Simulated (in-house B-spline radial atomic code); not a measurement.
# Tl⁶⁺: excited configurations

Aim: the energies of several excited configurations of Tl⁶⁺ above a reference configuration, each from its own self-consistent run.

Method: scalar-relativistic (spin-free one-electron X2C) LC-wPBE, spin-polarised, spherical density, exact exchange averaged over the configuration, Fermi nucleus, basis-set limit. Code: in-house B-spline radial atomic code version 1.

## Step 1: Starting point

- element: thallium (Z = 81)
- charge: +6
- electrons: 75
- configuration: [Xe] 4f14 5d7
- Hamiltonian: scalar-relativistic (X2C)
- nucleus: Fermi, rms radius 5.476 fm

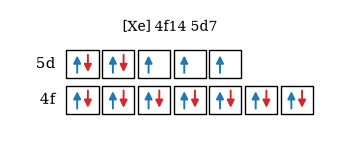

Occupation of the outer shells (arrows by Hund's rule).

Where spins are not typed, each open shell is filled with up spins first.

## Step 2: The reference configuration

Input settings:

```ini
Z = 81
electrons = 75.0
configuration = [Xe] 4f14 5d7
hamiltonian = x2c
method = lc_wpbe
spin_polarised = True
nucleus = fermi
rms_radius = 5.4759
mass_number = 205
atomic_mass = 204.974427318
speed_of_light = 137.035999084
exact_exchange = averaged over the configuration
```

Started as:

```console
$ python run_scf.py task.json out
```

task.json lists these runs, among others, and the program works through them in turn.

From the run's result record (rounded, not every field):

```text
{
  "status": "converged",
  "scf [iteration, energy, orbital gradient]": [
    [1, -20234.3387199, 0.772],
    [2, -20238.9112304, 0.26],
    [3, -20240.0551441, 0.0577],
    [4, -20240.1018224, 0.0205],
    [5, -20240.1085416, 0.00608],
    [6, -20240.1091261, 0.000218],
    [7, -20240.1091264, 0.000121],
    [8, -20240.1091266, 2.88e-05],
    [9, -20240.1091266, 1.58e-06],
    [10, -20240.1091266, 1.97e-07]
  ],
  "energy [hartree]": {"total": -20240.1091266, "kinetic": 23463.5042161, "nuclear": -50940.9619931, "coulomb": 7620.66603509, "exact_exchange": -16.3584173893, "xc": -366.958967278},
  "orbitals [hartree, bohr; first row names the columns]": [
    ["name", "occ", "eps", "<r>", "<r^2>", "<1/r>", "r_max"],
    ["1s up", 1.0, -3137.366, 0.015459, 0.00033855, 111.1, 0.0090278],
    ["1s down", 1.0, -3137.3663, 0.015459, 0.00033855, 111.1, 0.0090278],
    ["2s up", 1.0, -561.24177, 0.067871, 0.0055204, 26.165, 0.057953],
    ["2s down", 1.0, -561.22908, 0.06787, 0.0055203, 26.166, 0.057953],
    ["2p up", 3.0, -485.59396, 0.061682, 0.0046705, 20.958, 0.047632],
    ["2p down", 3.0, -485.5838, 0.061682, 0.0046704, 20.958, 0.047631],
    ["3s up", 1.0, -136.52612, 0.17699, 0.035978, 9.3711, 0.16409],
    ["3s down", 1.0, -136.52164, 0.17699, 0.035976, 9.3712, 0.16409],
    ["3p up", 3.0, -114.62051, 0.17833, 0.036995, 8.0015, 0.16341],
    ["3p down", 3.0, -114.61539, 0.17833, 0.036993, 8.0015, 0.16341],
    ["3d up", 5.0, -90.834567, 0.16238, 0.030871, 7.3836, 0.13333],
    ["3d down", 5.0, -90.825336, 0.16238, 0.030871, 7.3835, 0.13334],
    ["4s up", 1.0, -33.050865, 0.39158, 0.17324, 3.9119, 0.36952],
    ["4s down", 1.0, -33.03964, 0.39162, 0.17326, 3.911, 0.36956],
    ["4p up", 3.0, -25.820602, 0.41639, 0.1972, 3.3968, 0.38849],
    ["4p down", 3.0, -25.810473, 0.41639, 0.19718, 3.3963, 0.38854],
    ["4d up", 5.0, -17.052533, 0.43977, 0.22339, 3.0155, 0.39589],
    ["4d down", 5.0, -17.040741, 0.43968, 0.22325, 3.0155, 0.39597],
    ["5s up", 1.0, -8.0671771, 0.87265, 0.85205, 1.5987, 0.8089],
    ["5s down", 1.0, -7.9895096, 0.86952, 0.84628, 1.6073, 0.80641],
    ["5p up", 3.0, -6.0462668, 0.98597, 1.0922, 1.3561, 0.89939],
    ["5p down", 3.0, -5.9398664, 0.98202, 1.0841, 1.3643, 0.89555],
    ["4f up", 7.0, -7.4832975, 0.4671, 0.26196, 2.6066, 0.35817],
    ["4f down", 7.0, -7.4668415, 0.46594, 0.2603, 2.6103, 0.35817],
    ["5d up", 5.0, -3.6229109, 1.2238, 1.7003, 1.0609, 1.0738],
    ["5d down", 2.0, -3.5232024, 1.2283, 1.7169, 1.0596, 1.0714]
  ],
  "sum_r [bohr^k]": {"-1": 654.541, "1": 34.01626, "2": 28.22383}
}
```

Wall time 1.5 s (1 thread, shared host).

## Step 3: [Kr] 4d9 4f14 5s2 5p6 5d7 6p1

The settings differ from step 2 so:

```diff
@@ -2,3 +2,3 @@
 electrons = 75.0
-configuration = [Xe] 4f14 5d7
+configuration = [Kr] 4d9 4f14 5s2 5p6 5d7 6p1
 hamiltonian = x2c
```

Results of the run:

```text
{
  "status": "converged",
  "scf [iteration, energy, orbital gradient]": [
    [1, -20217.112904, 0.77],
    [2, -20222.6914558, 0.351],
    [3, -20225.0268872, 0.0694],
    [4, -20225.093401, 0.0237],
    [5, -20225.1023885, 0.00694],
    [6, -20225.1032255, 0.000292],
    [7, -20225.1032259, 0.000185],
    [8, -20225.1032265, 2.73e-05],
    [9, -20225.1032265, 1.44e-06],
    [10, -20225.1032265, 1.04e-07]
  ],
  "energy [hartree]": {"total": -20225.1032265, "kinetic": 23449.3182984, "nuclear": -50854.0523231, "coulomb": 7560.98355209, "exact_exchange": -15.9291349502, "xc": -365.423618852},
  "orbitals [hartree, bohr; first row names the columns]": [
    ["name", "occ", "eps", "<r>"],
    ["1s up", 1.0, -3138.4591, 0.015459],
    ["1s down", 1.0, -3138.4578, 0.015459],
    ["2s up", 1.0, -562.35677, 0.067868],
    ["2s down", 1.0, -562.30971, 0.067866],
    ["2p up", 3.0, -486.71128, 0.061679],
    ["2p down", 3.0, -486.67275, 0.061677],
    ["3s up", 1.0, -137.50598, 0.17695],
    ["3s down", 1.0, -137.4872, 0.17694],
    ["3p up", 3.0, -115.60132, 0.17828],
    ["3p down", 3.0, -115.58, 0.17827],
    ["3d up", 5.0, -91.83877, 0.1623],
    ["3d down", 5.0, -91.802094, 0.1623],
    ["4s up", 1.0, -33.922921, 0.39061],
    ["4s down", 1.0, -33.849569, 0.3907],
    ["4p up", 3.0, -26.668716, 0.41487],
    ["4p down", 3.0, -26.596743, 0.41497],
    ["4d up", 5.0, -17.878593, 0.43695],
    ["4d down", 4.0, -17.806879, 0.43708],
    ["4f up", 7.0, -8.2775722, 0.45879],
    ["4f down", 7.0, -8.210193, 0.45825],
    ["5s up", 1.0, -8.5123501, 0.8592],
    ["5s down", 1.0, -8.4138858, 0.85711],
    ["5p up", 3.0, -6.4301149, 0.9656],
    ["5p down", 3.0, -6.3070869, 0.9625],
    ["5d up", 5.0, -3.9153021, 1.1832],
    ["5d down", 2.0, -3.7976407, 1.1832],
    ["6p up", 1.0, -2.414285, 2.1195]
  ],
  "sum_r [bohr^k]": {"-1": 653.4709, "1": 35.10907, "2": 31.68357},
  "energy_minus_base [hartree]": 15.0059001
}
```

Wall time 1.8 s (1 thread, shared host).

energy_minus_base is the energy less that of the reference run.

## Step 4: [Xe] 4f13 5d7 6p1

The settings differ from step 3 so:

```diff
@@ -2,3 +2,3 @@
 electrons = 75.0
-configuration = [Kr] 4d9 4f14 5s2 5p6 5d7 6p1
+configuration = [Xe] 4f13 5d7 6p1
 hamiltonian = x2c
```

Results of the run:

```text
{
  "status": "converged",
  "scf [iteration, energy, orbital gradient]": [
    [1, -20226.7632383, 0.773],
    [2, -20232.381997, 0.347],
    [3, -20234.6170103, 0.0701],
    [4, -20234.6839772, 0.0235],
    [5, -20234.6929016, 0.00695],
    [6, -20234.6937308, 0.00036],
    [7, -20234.6937314, 0.000235],
    [8, -20234.6937323, 2.3e-05],
    [9, -20234.6937323, 1.41e-06],
    [10, -20234.6937323, 1.06e-07]
  ],
  "energy [hartree]": {"total": -20234.6937323, "kinetic": 23459.5886807, "nuclear": -50878.0439484, "coulomb": 7565.40668272, "exact_exchange": -15.9348258901, "xc": -365.710321401},
  "orbitals [hartree, bohr; first row names the columns]": [
    ["name", "occ", "eps", "<r>"],
    ["1s up", 1.0, -3138.1575, 0.015459],
    ["1s down", 1.0, -3138.1564, 0.015459],
    ["2s up", 1.0, -562.0951, 0.067875],
    ["2s down", 1.0, -562.07963, 0.067874],
    ["2p up", 3.0, -486.4399, 0.061687],
    ["2p down", 3.0, -486.42694, 0.061686],
    ["3s up", 1.0, -137.47001, 0.177],
    ["3s down", 1.0, -137.43329, 0.17698],
    ["3p up", 3.0, -115.56305, 0.17835],
    ["3p down", 3.0, -115.5249, 0.17831],
    ["3d up", 5.0, -91.76944, 0.1624],
    ["3d down", 5.0, -91.734295, 0.16237],
    ["4s up", 1.0, -33.894637, 0.39062],
    ["4s down", 1.0, -33.830521, 0.39072],
    ["4p up", 3.0, -26.63882, 0.41493],
    ["4p down", 3.0, -26.577922, 0.41502],
    ["4d up", 5.0, -17.847895, 0.43709],
    ["4d down", 5.0, -17.785385, 0.43717],
    ["5s up", 1.0, -8.5072297, 0.85965],
    ["5s down", 1.0, -8.4051671, 0.85766],
    ["5p up", 3.0, -6.4267179, 0.96613],
    ["5p down", 3.0, -6.3010091, 0.96321],
    ["4f up", 7.0, -8.2681526, 0.45869],
    ["4f down", 6.0, -8.1997526, 0.45829],
    ["5d up", 5.0, -3.9136258, 1.1839],
    ["5d down", 2.0, -3.794342, 1.1843],
    ["6p up", 1.0, -2.4136736, 2.1201]
  ],
  "sum_r [bohr^k]": {"-1": 653.766, "1": 35.10133, "2": 31.68301},
  "energy_minus_base [hartree]": 5.4153943
}
```

Wall time 2.2 s (1 thread, shared host).

## Step 5: Configuration [Xe] 4f13 5d7 6f1

The settings differ from step 4 so:

```diff
@@ -2,3 +2,3 @@
 electrons = 75.0
-configuration = [Xe] 4f13 5d7 6p1
+configuration = [Xe] 4f13 5d7 6f1
 hamiltonian = x2c
```

Results of the run:

```text
{
  "status": "converged",
  "scf [iteration, energy, orbital gradient]": [
    [1, -20225.1193942, 0.772],
    [2, -20231.1744368, 0.325],
    [3, -20233.3170113, 0.0747],
    [4, -20233.3786057, 0.0252],
    [5, -20233.3877908, 0.00717],
    [6, -20233.3884513, 0.000391],
    [7, -20233.388452, 0.000231],
    [8, -20233.3884528, 2.03e-05],
    [9, -20233.3884528, 2.06e-06],
    [10, -20233.3884528, 1.65e-07]
  ],
  "energy [hartree]": {"total": -20233.3884528, "kinetic": 23458.0763824, "nuclear": -50862.0073283, "coulomb": 7552.07868205, "exact_exchange": -15.9306586952, "xc": -365.605530239},
  "orbitals [hartree, bohr; first row names the columns]": [
    ["name", "occ", "eps", "<r>"],
    ["1s up", 1.0, -3138.3531, 0.015459],
    ["1s down", 1.0, -3138.3534, 0.015459],
    ["2s up", 1.0, -562.28195, 0.067874],
    ["2s down", 1.0, -562.26685, 0.067873],
    ["2p up", 3.0, -486.62733, 0.061686],
    ["2p down", 3.0, -486.61523, 0.061685],
    ["3s up", 1.0, -137.65098, 0.177],
    ["3s down", 1.0, -137.61424, 0.17698],
    ["3p up", 3.0, -115.74407, 0.17835],
    ["3p down", 3.0, -115.70601, 0.17831],
    ["3d up", 5.0, -91.950558, 0.1624],
    ["3d down", 5.0, -91.915582, 0.16237],
    ["4s up", 1.0, -34.074301, 0.39062],
    ["4s down", 1.0, -34.010807, 0.39072],
    ["4p up", 3.0, -26.81831, 0.41491],
    ["4p down", 3.0, -26.758223, 0.41501],
    ["4d up", 5.0, -18.026937, 0.43705],
    ["4d down", 5.0, -17.965462, 0.43715],
    ["5s up", 1.0, -8.679669, 0.85939],
    ["5s down", 1.0, -8.5792298, 0.8573],
    ["5p up", 3.0, -6.5977628, 0.96498],
    ["5p down", 3.0, -6.4732401, 0.9625],
    ["4f up", 7.0, -8.4463757, 0.45857],
    ["4f down", 6.0, -8.3790121, 0.45821],
    ["5d up", 5.0, -4.0761908, 1.1753],
    ["5d down", 2.0, -3.9621436, 1.1809],
    ["6f up", 1.0, -1.1344735, 3.818]
  ],
  "sum_r [bohr^k]": {"-1": 653.5682, "1": 36.74129, "2": 43.04386},
  "energy_minus_base [hartree]": 6.72067379
}
```

Run time: 2.2 s. Hardware: 1 thread, shared host.

## Step 6: Run with [Xe] 4f14 5d6 6p1

The settings differ from step 5 so:

```diff
@@ -2,3 +2,3 @@
 electrons = 75.0
-configuration = [Xe] 4f13 5d7 6f1
+configuration = [Xe] 4f14 5d6 6p1
 hamiltonian = x2c
```

Results of the run:

```text
{
  "status": "converged",
  "scf [iteration, energy, orbital gradient]": [
    [1, -20233.1272598, 0.772],
    [2, -20237.7920113, 0.26],
    [3, -20238.8373459, 0.0584],
    [4, -20238.8821167, 0.0216],
    [5, -20238.8887442, 0.00564],
    [6, -20238.8892943, 0.000192],
    [7, -20238.8892946, 0.000103],
    [8, -20238.8892947, 3e-05],
    [9, -20238.8892947, 1.59e-06],
    [10, -20238.8892947, 1.03e-07]
  ],
  "energy [hartree]": {"total": -20238.8892947, "kinetic": 23462.6639169, "nuclear": -50920.8146462, "coulomb": 7602.16938849, "exact_exchange": -16.2584038424, "xc": -366.649550081},
  "orbitals [hartree, bohr; first row names the columns]": [
    ["name", "occ", "eps", "<r>"],
    ["1s up", 1.0, -3137.6196, 0.015459],
    ["1s down", 1.0, -3137.6188, 0.015459],
    ["2s up", 1.0, -561.50868, 0.067871],
    ["2s down", 1.0, -561.49055, 0.06787],
    ["2p up", 3.0, -485.86029, 0.061683],
    ["2p down", 3.0, -485.84521, 0.061682],
    ["3s up", 1.0, -136.78563, 0.17699],
    ["3s down", 1.0, -136.77868, 0.17698],
    ["3p up", 3.0, -114.88011, 0.17833],
    ["3p down", 3.0, -114.87214, 0.17832],
    ["3d up", 5.0, -91.096497, 0.16237],
    ["3d down", 5.0, -91.082874, 0.16237],
    ["4s up", 1.0, -33.306548, 0.39156],
    ["4s down", 1.0, -33.289681, 0.39161],
    ["4p up", 3.0, -26.075704, 0.41637],
    ["4p down", 3.0, -26.060235, 0.41636],
    ["4d up", 5.0, -17.307892, 0.43974],
    ["4d down", 5.0, -17.289775, 0.43957],
    ["5s up", 1.0, -8.311758, 0.87004],
    ["5s down", 1.0, -8.1966249, 0.86564],
    ["5p up", 3.0, -6.2784886, 0.9803],
    ["5p down", 3.0, -6.1235688, 0.97442],
    ["4f up", 7.0, -7.738102, 0.46686],
    ["4f down", 7.0, -7.7130312, 0.46517],
    ["5d up", 5.0, -3.8259466, 1.2075],
    ["5d down", 1.0, -3.6738139, 1.2079],
    ["6p up", 1.0, -2.3913009, 2.1395]
  ],
  "sum_r [bohr^k]": {"-1": 654.2925, "1": 34.77124, "2": 31.18575},
  "energy_minus_base [hartree]": 1.21983183
}
```

Wall time 1.8 s (1 thread, shared host).

## Step 7: Configuration [Kr] 4d9 4f14 5s2 5p6 5d7 6s1

The settings differ from step 6 so:

```diff
@@ -2,3 +2,3 @@
 electrons = 75.0
-configuration = [Xe] 4f14 5d6 6p1
+configuration = [Kr] 4d9 4f14 5s2 5p6 5d7 6s1
 hamiltonian = x2c
```

Results of the run:

```text
{
  "status": "converged",
  "scf [iteration, energy, orbital gradient]": [
    [1, -20217.7214235, 0.77],
    [2, -20223.3518359, 0.315],
    [3, -20225.5987503, 0.0656],
    [4, -20225.6623389, 0.0237],
    [5, -20225.6713804, 0.00683],
    [6, -20225.6721387, 0.000347],
    [7, -20225.6721396, 0.000201],
    [8, -20225.6721401, 3.91e-05],
    [9, -20225.6721402, 5.88e-06],
    [10, -20225.6721402, 3.1e-07]
  ],
  "energy [hartree]": {"total": -20225.6721402, "kinetic": 23450.3982616, "nuclear": -50859.7318212, "coulomb": 7565.26445904, "exact_exchange": -16.096217, "xc": -365.506822603},
  "orbitals [hartree, bohr; first row names the columns]": [
    ["name", "occ", "eps", "<r>"],
    ["1s up", 1.0, -3138.4018, 0.015459],
    ["1s down", 1.0, -3138.3995, 0.015459],
    ["2s up", 1.0, -562.30122, 0.067868],
    ["2s down", 1.0, -562.25371, 0.067866],
    ["2p up", 3.0, -486.65585, 0.061679],
    ["2p down", 3.0, -486.61737, 0.061677],
    ["3s up", 1.0, -137.44992, 0.17695],
    ["3s down", 1.0, -137.43083, 0.17694],
    ["3p up", 3.0, -115.54525, 0.17828],
    ["3p down", 3.0, -115.52377, 0.17827],
    ["3d up", 5.0, -91.782697, 0.1623],
    ["3d down", 5.0, -91.745906, 0.1623],
    ["4s up", 1.0, -33.866927, 0.39062],
    ["4s down", 1.0, -33.793197, 0.3907],
    ["4p up", 3.0, -26.61294, 0.41489],
    ["4p down", 3.0, -26.540438, 0.41497],
    ["4d up", 5.0, -17.822981, 0.43696],
    ["4d down", 4.0, -17.750654, 0.43709],
    ["4f up", 7.0, -8.2220491, 0.45883],
    ["4f down", 7.0, -8.1540748, 0.45829],
    ["5s up", 1.0, -8.4585555, 0.85913],
    ["5s down", 1.0, -8.3596682, 0.85725],
    ["5p up", 3.0, -6.3790486, 0.96748],
    ["5p down", 3.0, -6.2535901, 0.96295],
    ["5d up", 5.0, -3.8684182, 1.1858],
    ["5d down", 2.0, -3.7471841, 1.1859],
    ["6s up", 1.0, -2.9647724, 1.8445]
  ],
  "sum_r [bohr^k]": {"-1": 653.5453, "1": 34.85981, "2": 30.53561},
  "energy_minus_base [hartree]": 14.4369864
}
```

It took 1.8 s on 1 thread, shared host.

## Step 8: Configuration [Kr] 4d10 4f14 5s2 5p5 5d8

The settings differ from step 7 so:

```diff
@@ -2,3 +2,3 @@
 electrons = 75.0
-configuration = [Kr] 4d9 4f14 5s2 5p6 5d7 6s1
+configuration = [Kr] 4d10 4f14 5s2 5p5 5d8
 hamiltonian = x2c
```

Results of the run:

```text
{
  "status": "converged",
  "scf [iteration, energy, orbital gradient]": [
    [1, -20231.2364367, 0.771],
    [2, -20236.2314398, 0.277],
    [3, -20237.6282389, 0.0591],
    [4, -20237.6841222, 0.021],
    [5, -20237.6919728, 0.00679],
    [6, -20237.6927059, 0.000269],
    [7, -20237.6927064, 0.000137],
    [8, -20237.6927066, 3.14e-05],
    [9, -20237.6927066, 3.31e-06],
    [10, -20237.6927066, 2.61e-07]
  ],
  "energy [hartree]": {"total": -20237.6927067, "kinetic": 23460.3714381, "nuclear": -50928.0726721, "coulomb": 7612.92429228, "exact_exchange": -16.1373154761, "xc": -366.778449466},
  "orbitals [hartree, bohr; first row names the columns]": [
    ["name", "occ", "eps", "<r>"],
    ["1s up", 1.0, -3137.5207, 0.015459],
    ["1s down", 1.0, -3137.5151, 0.015459],
    ["2s up", 1.0, -561.35852, 0.06787],
    ["2s down", 1.0, -561.34678, 0.06787],
    ["2p up", 3.0, -485.71437, 0.061681],
    ["2p down", 3.0, -485.7024, 0.061681],
    ["3s up", 1.0, -136.63768, 0.17699],
    ["3s down", 1.0, -136.631, 0.17699],
    ["3p up", 3.0, -114.73255, 0.17833],
    ["3p down", 3.0, -114.72483, 0.17833],
    ["3d up", 5.0, -90.944563, 0.16238],
    ["3d down", 5.0, -90.934026, 0.16238],
    ["4s up", 1.0, -33.16103, 0.39157],
    ["4s down", 1.0, -33.146799, 0.39159],
    ["4p up", 3.0, -25.930672, 0.41637],
    ["4p down", 3.0, -25.917086, 0.41635],
    ["4d up", 5.0, -17.161594, 0.4397],
    ["4d down", 5.0, -17.145532, 0.43949],
    ["4f up", 7.0, -7.590443, 0.4666],
    ["4f down", 7.0, -7.5684851, 0.46526],
    ["5s up", 1.0, -8.1482075, 0.87001],
    ["5s down", 1.0, -8.0449999, 0.86769],
    ["5p up", 3.0, -6.1144132, 0.98142],
    ["5p down", 2.0, -6.0030928, 0.98027],
    ["5d up", 5.0, -3.6686541, 1.2137],
    ["5d down", 3.0, -3.5665964, 1.2224]
  ],
  "sum_r [bohr^k]": {"-1": 654.3825, "1": 34.16312, "2": 28.60334},
  "energy_minus_base [hartree]": 2.41641993
}
```

It took 1.9 s on 1 thread, shared host.

## Step 9: Energies above the reference

| net move | configuration | 2|M_S|+1 | energy above the reference (eV) | largest <r> (bohr) |
| --- | --- | --- | --- | --- |
| 5d → 6p | [Xe] 4f14 5d6 6p1 | 6 | 33.193 | 2.14 |
| 5p → 5d | [Kr] 4d10 4f14 5s2 5p5 5d8 | 4 | 65.754 | 1.22 |
| 4f → 6p | [Xe] 4f13 5d7 6p1 | 6 | 147.36 | 2.12 |
| 4f → 6f | [Xe] 4f13 5d7 6f1 | 6 | 182.88 | 3.82 |
| 4d → 6s | [Kr] 4d9 4f14 5s2 5p6 5d7 6s1 | 6 | 392.85 | 1.84 |
| 4d → 6p | [Kr] 4d9 4f14 5s2 5p6 5d7 6p1 | 6 | 408.33 | 2.12 |

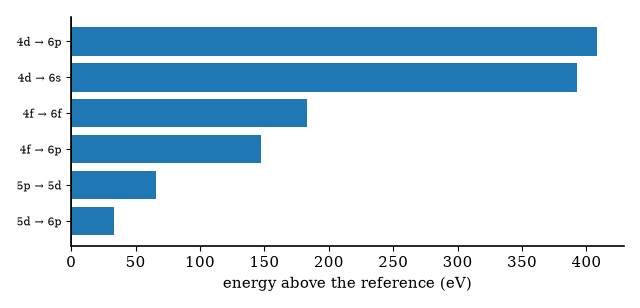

Energy of each configuration above the reference.

What this shows: At the bottom stands 5d → 6p (33.193 eV), at the top 4d → 6p (408.33 eV). 3 of them lie more than 60 % above minus the reference's highest level (95.871 eV), in the range where a state can decay by emitting an electron. Two partly filled shells share a symmetry and can mix in the average, which may lower the energy, for: 4d → 6s; 4d → 6p. The reference has 2|M_S|+1 = 4; 5 of the configurations differ from it in spin. These are spherical averages at the typed spins, not spectroscopic levels.
